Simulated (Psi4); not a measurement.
**Run report: BSiH$_{2}$Cl, single-point calculation**

- system: BSiH$_{2}$Cl, multiplicity 3, SMILES B[Si]Cl
- method: r2SCAN/def2-TZVP, UKS (Psi4 1.11)

A bond length was changed on purpose from its optimised value. The run did not end well.

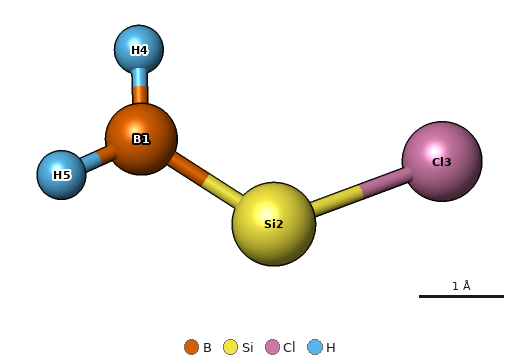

Fig. 1: The input geometry (ball-and-stick view, seen at a tilt; atoms are numbered from 1 in the order of the input).

**Outcome**

| quantity | value |
| --- | --- |
| outcome | stopped at the time limit |
| hardware | 1 thread of AMD EPYC 7571, 16 GiB of memory available, shared host |
| wall time | 2.7 min |
| peak memory | 0.71 GiB |

**Diagnosis**

The run was cut off by its time limit, so the output is incomplete.

**Input (job.py)**
```python
import psi4

psi4.set_memory('1600 MB')
psi4.set_num_threads(1)
psi4.set_output_file('bclh2si.out', False)

with open('bclh2si.xyz') as f:
    atoms = ''.join(f.readlines()[2:])
geom = psi4.geometry('0 3\n' + atoms + 'symmetry c1')

psi4.set_options({
    'basis': 'def2-TZVP',
    'reference': 'uks',
    'puream': True,
    'e_convergence': 1e-09,
    'd_convergence': 1e-08,
    'scf_type': 'pk',
    'dft_radial_points': 99,
    'dft_spherical_points': 590,
    'maxiter': 200,
})

e_tot, wfn = psi4.energy('r2scan', return_wfn=True)
psi4.oeprop(wfn, 'MULLIKEN_CHARGES', 'DIPOLE', 'WIBERG_LOWDIN_INDICES')
print(f'total energy {e_tot:.8f} hartree = {e_tot * 27.211386:.5f} eV')
```

**File bclh2si.xyz**
```
5
BClH2Si
B     -0.970578     0.345214    -0.393086
Si     0.038102    -1.104676     0.266974
Cl     2.311390    -0.930270     0.961480
H     -0.480958     1.408464    -0.478006
H     -2.083868     0.190284    -0.719666
```

Run as:
```bash
python job.py
```

**What the program printed**
```
Psi4 1.11 release

   => Loading Basis Set <=

    Name: DEF2-TZVP
    Role: ORBITAL
    Keyword: BASIS

         ---------------------------------------------------------
                                   SCF
                              UKS Reference
                        1 Threads,   1525 MiB Core
         ---------------------------------------------------------

  ==> Geometry <==

    Molecular point group: c1
    Full point group: C1

    Geometry (in Angstrom), charge = 0, multiplicity = 3:

       Center              X                  Y                   Z               Mass
    ------------   -----------------  -----------------  -----------------  -----------------
         B           -1.873851453335     1.108982963931    -0.861112497316    11.009305360000
         SI          -0.865171453335    -0.340907036069    -0.201052497316    27.976926534650
         CL           1.408116546665    -0.166501036069     0.493453502684    34.968852682000
         H           -1.384231453335     2.172232963931    -0.946032497316     1.007825032230
         H           -2.987141453335     0.954052963931    -1.187692497316     1.007825032230

  Running in c1 symmetry.

  Rotational constants: A =      0.98809  B =      0.10133  C =      0.09190 [cm^-1]
  Rotational constants: A =  29622.08111  B =   3037.79392  C =   2755.23974 [MHz]
  Nuclear repulsion =   98.885279701956335

  Charge       = 0
  Multiplicity = 3
  Electrons    = 38
  Nalpha       = 20
  Nbeta        = 18

  ==> Algorithm <==

  SCF Algorithm Type is PK.
  DIIS enabled.
  MOM disabled.
  Fractional occupation disabled.
  Guess Type is SAD.
  Energy threshold   = 1.00e-09
  Density threshold  = 1.00e-08
  Integral threshold = 1.00e-12

  ==> Primary Basis <==

  Basis Set: DEF2-TZVP
    Blend: DEF2-TZVP
    Number of shells: 45
    Number of basis functions: 117
    Number of Cartesian functions: 132
    Spherical Harmonics?: true
    Max angular momentum: 3

  ==> DFT Potential <==

   => LibXC <=

    Version 7.1.2

   => Composite Functional: R2SCAN <=

    r2SCAN Meta-GGA XC Functional  (0.1021/acs.jpclett.0c02405)

    Deriv               =              1
    GGA                 =           TRUE
    Meta                =           TRUE

    Exchange Hybrid     =          FALSE
    MP2 Hybrid          =          FALSE

   => Exchange Functionals <=

    1.0000   XC_MGGA_X_R2SCAN

   => Correlation Functionals <=

    1.0000   XC_MGGA_C_R2SCAN

   => LibXC Density Thresholds  <==

    XC_MGGA_C_R2SCAN:  1.00E-15
    XC_MGGA_X_R2SCAN:  1.00E-11

   => Molecular Quadrature <=

    Radial Scheme          =       TREUTLER
    Pruning Scheme         =           NONE
    Nuclear Scheme         =       TREUTLER

    Blocking Scheme        =         OCTREE
    BS radius alpha        =              1
    Pruning alpha          =              1
    Radial Points          =             99
    Spherical Points       =            590
    Total Points           =         278127
    Total Blocks           =           2106
    Max Points             =            256
    Max Functions          =            114
    Weights Tolerance      =       1.00E-15

  ==> Integral Setup <==

  Using in-core PK algorithm.
   Calculation information:
      Number of atoms:                   5
      Number of AO shells:              45
      Number of primitives:             86
      Number of atomic orbitals:       132
      Number of basis functions:       117

      Integral cutoff                 1.00e-12
      Number of threads:                 1

  Performing in-core PK
  Using 47658312 doubles for integral storage.
  We computed 451456 shell quartets total.
  Whereas there are 536130 unique shell quartets.

  ==> DiskJK: Disk-Based J/K Matrices <==

    J tasked:                  Yes
    K tasked:                   No
    wK tasked:                  No
    Memory [MiB]:             1029
    Schwarz Cutoff:          1E-12

  Cached 6.3% of DFT collocation blocks in 0.116 [GiB].

  Minimum eigenvalue in the overlap matrix is 9.5873634379E-04.
  Reciprocal condition number of the overlap matrix is 1.6151711859E-04.
    Using symmetric orthogonalization.

  ==> Pre-Iterations <==

  SCF Guess: Superposition of Atomic Densities via on-the-fly atomic UHF (no occupation information).

   -------------------------
    Irrep   Nso     Nmo
   -------------------------
     A        117     117
   -------------------------
    Total     117     117
   -------------------------

  ==> Iterations <==

                        Total Energy        Delta E     RMS |[F,P]|

   @UKS iter SAD:  -775.01867675469350   -7.75019e+02   0.00000e+00
   @UKS iter   1:  -775.32863603608223   -3.09959e-01   5.62166e-03 ADIIS/DIIS
   @UKS iter   2:  -774.01639939499023    1.31224e+00   9.47799e-03 ADIIS/DIIS
   @UKS iter   3:  -775.56279758545361   -1.54640e+00   2.36621e-03 ADIIS/DIIS
   @UKS iter   4:  -775.61642427621302   -5.36267e-02   8.65305e-04 ADIIS/DIIS
   @UKS iter   5:  -775.62155481603884   -5.13054e-03   4.57826e-04 ADIIS/DIIS
   @UKS iter   6:  -775.62325316675322   -1.69835e-03   1.95491e-04 ADIIS/DIIS
   @UKS iter   7:  -775.62360661208902   -3.53445e-04   6.51930e-05 DIIS
   @UKS iter   8:  -775.62365034401989   -4.37319e-05   1.79896e-05 DIIS
   @UKS iter   9:  -775.62365405252001   -3.70850e-06   3.91472e-06 DIIS
   @UKS iter  10:  -775.62365433253672   -2.80017e-07   1.74782e-06 DIIS
   @UKS iter  11:  -775.62365437027984   -3.77431e-08   6.20211e-07 DIIS
   @UKS iter  12:  -775.62365437611948   -5.83964e-09   1.86260e-07 DIIS
   @UKS iter  13:  -775.62365437673384   -6.14364e-10   7.99884e-08 DIIS
```
